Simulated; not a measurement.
Bh²⁺ (Z = 107, 105 electrons) in the configuration [Rn] 5f14 6d4 7s1 (high spin). It is put inside a hard spherical wall of varying radius. Level of theory: scalar-relativistic Kohn-Sham, r2SCAN, spin-polarised, spherical densities, finite nucleus. Computed with the in-house radial solver. Wanted, and plotted below: the pressure on the wall (left axis) and the energy above the free species (right axis).

The pressure grows from 0.0037 GPa at 8 bohr through 55 GPa at 4 bohr to 220000 GPa at 1.5 bohr, and the energy above the free species from 0.00122 eV through 5.35 eV to 1765 eV. The pressure is −dE/dV with V = 4πR³/3.

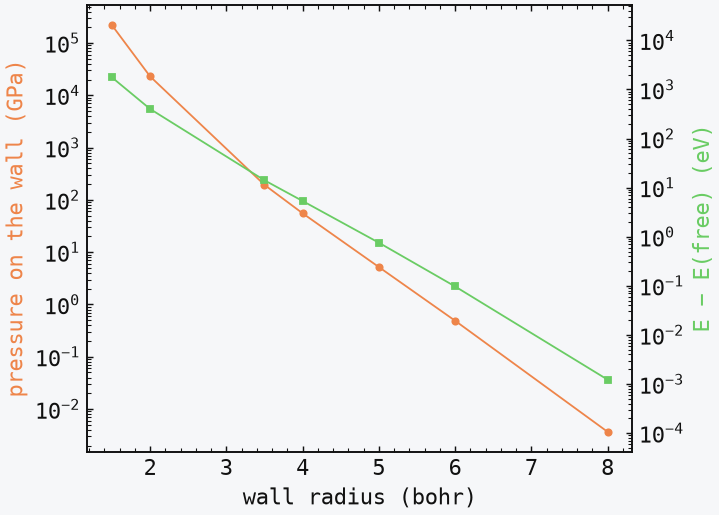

Timing: 11 timed runs behind this needed 0.29 to 0.33 s of wall time each (median 0.32 s), on one thread (processor not recorded).
